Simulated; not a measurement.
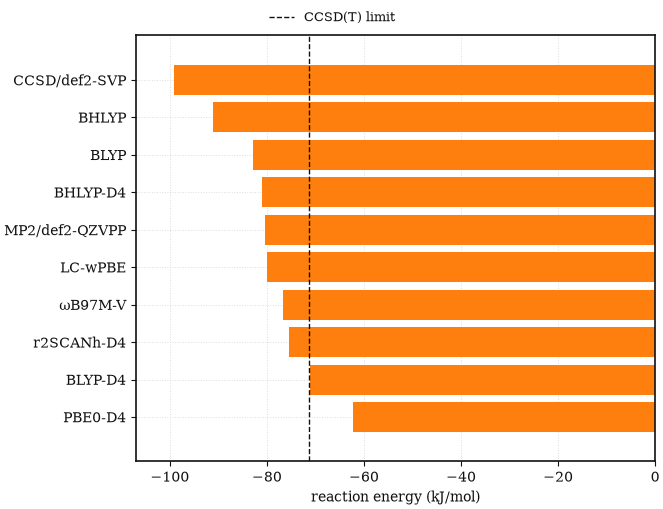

Electronic reaction energy of GaSiH₅O₂ (O[SiH2][GaH][OH]) + HF (F) → GaH₂OF ([OH][GaH][F]) + SiH₄O (O[SiH3]) (SMILES in brackets) at several levels (functionals in def2-TZVPP unless a basis is named), isolated molecules at PBE0-D4 triple-zeta geometries, minima by their frequencies, no zero-point or thermal terms. The line is frozen-core CCSD(T) at the basis limit (MP2 extrapolated from triple and quadruple zeta, plus CCSD(T) less MP2 in a smaller set). No dispersion term is added to BHLYP, BLYP and LC-wPBE. The distance of CCSD/def2-SVP and MP2/def2-QZVPP to the limit includes basis error. The limit lies 8.1 kJ/mol from CCSD(T)/def2-TZVPP, so the line itself is uncertain by a part of that.

Question: Which level comes closest to the line (CCSD(T) limit), and which misses most?

Answer: Closest BLYP-D4 (−71.1 kJ/mol), against −71.3 kJ/mol; farthest CCSD/def2-SVP (−99.1 kJ/mol).

Question: What range do the values span, the line included?

Answer: From −99.1 kJ/mol (CCSD/def2-SVP) to −62.2 kJ/mol (PBE0-D4).

Note: no scalar relativity up to krypton; outer-core shells are correlated without core-valence functions, which makes the correlated values less sure; one conformer of each flexible molecule.
